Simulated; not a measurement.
Single-point calculation, with input and output: GaH2ClO (charge +1)

The run: single-point calculation of GaH2ClO, charge +1, multiplicity 2. Method and program: B3LYP/def2-SVPD, UKS.

The geometry is that of the parent species in another charge or spin state. The geometry comes from this level: PBE0-D4/def2-TZVP.

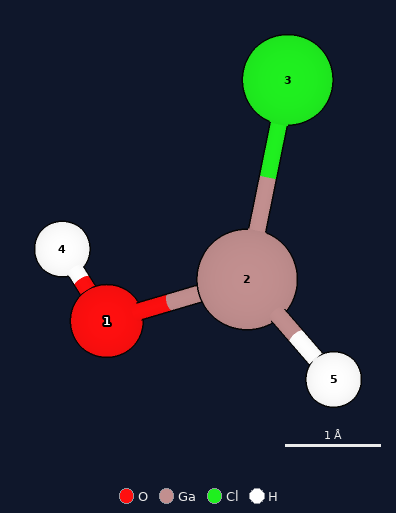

*The structure (ball-and-stick view, seen at a tilt; atoms are numbered from 1 in the order of the input). Sticks mark near contacts.*

**Input**
```yaml
basis:
  gaussian: {orbitals: def2-SVPD}
crystal:
  periodic: [false, false, false]
  atoms:
    - {symbol: O, position_ang: [-1.152400, 0.516000, -0.496900]}
    - {symbol: Ga, position_ang: [0.470000, 0.208100, 0.146200]}
    - {symbol: Cl, position_ang: [0.927500, -1.856600, 0.504600]}
    - {symbol: H, position_ang: [-1.672300, -0.281800, -0.622300]}
    - {symbol: H, position_ang: [1.477200, 1.340600, 0.426900]}
total_charge: 1
magnetization: {spin_polarized: true, initial_magnetization: 1}
hamiltonian: {xc: {name: B3LYP}}
accuracy: high
output: {orbitals: {seedname: orbitals}}
```

Run on 1 thread of Arm Neoverse V2, 24 GiB of memory available, shared host.

Launch command:
```bash
dft run molecule.yaml --threads 1 --pin off --max-ram 2610MiB --events-out events.jsonl --progress --plain --runs-dir runs
```

**Log**
```
Functional definition: B3LYP
  name "B3LYP"
  parameter a0 = 0.2
  parameter ax = 0.72
  parameter ac = 0.81
  exchange = (1 - a0 - ax)*slater_x + ax*b88_x + a0*exact_x
  correlation = (1 - ac)*vwn_rpa_c + ac*lyp_c
1965 factors; integrals over basis functions are off by at most 4.1e-9 eV
mean field evaluation 1: about -66943.9499 eV, gradient 6.6e1 eV
mean field evaluation 2: about -66783.9392 eV, gradient 1.5e2 eV
mean field evaluation 4: about -66954.9118 eV, gradient 2.9e1 eV
mean field evaluation 8: about -66961.0269 eV, gradient 9.1e-1 eV
mean field evaluation 16: about -66961.0860 eV, gradient 1.0e-2 eV
mean field evaluation 32: about -66961.0944 eV, gradient 8.5e-4 eV
mean field evaluation 64: about -66960.8453 eV, gradient 9.6e-1 eV
mean field -66961.09444398 eV, -2460.7748329563 hartree, gradient 2.6e-8 eV, S^2 0.759513; 12 other end points of the search recorded, 0 dependent functions left out
reference -66961.09448073 eV, -2460.7748343068 hartree; 29, 28 occupied and 75, 76 virtual orbitals, 1965 factors
Total energy: -66961.09448073 eV, -2460.7748343068 hartree
```

**Key numbers**

```csv
quantity,value
outcome,converged
total energy,−2460.774834 hartree
basis functions,104
⟨S²⟩,0.760
SCF solution under orbital rotations,stable
HOMO (either spin),−15.35 eV
LUMO (either spin),−13.85 eV
wall time,79 s
peak memory,0.54 GiB
```
